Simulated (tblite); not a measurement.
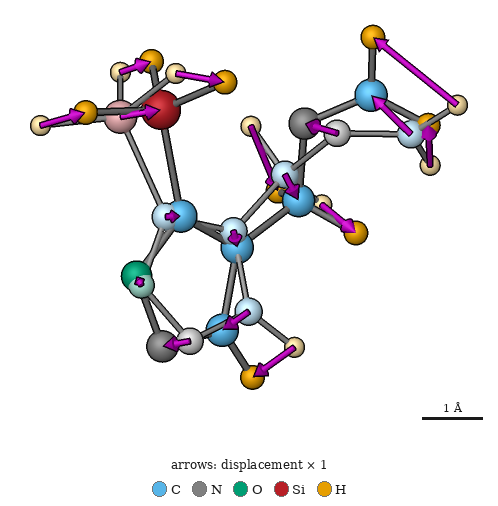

This is a relaxation of C5H8N2OSi. The starting structure is drawn faded, the final one solid; purple arrows show the displacements, at their true length. The two geometries are superimposed by the best rigid fit.

The picture is a ball-and-stick view, seen at a tilt.

These are results of tblite 0.8.0, GFN2-xTB geometry optimisation, gas phase, not measurements. 

What happened in the run?

Answer. An H atom moves most after the best rigid fit: 1.82 Å. Largest moves by element: H 1.82 Å, C 0.95 Å, N 0.76 Å, Si 0.71 Å, O 0.20 Å. Among the contacts that change: N–O 1.302 → 1.354 Å, C–C 1.372 → 1.411 Å, C–H 1.113 → 1.080 Å, C–N 1.338 → 1.305 Å. Bond angles that change, for instance: H–Si–H 106.0° → 113.6°, C–C–C 123.4° → 130.4°, O–C–Si 128.2° → 121.2°. Among other motions, torsion angles change about C–C by about 60°. After 164 geometry steps the energy has fallen by 51.8 kJ/mol. Cost: 1.2 s on 1 thread of Arm Neoverse V1 (shared host).
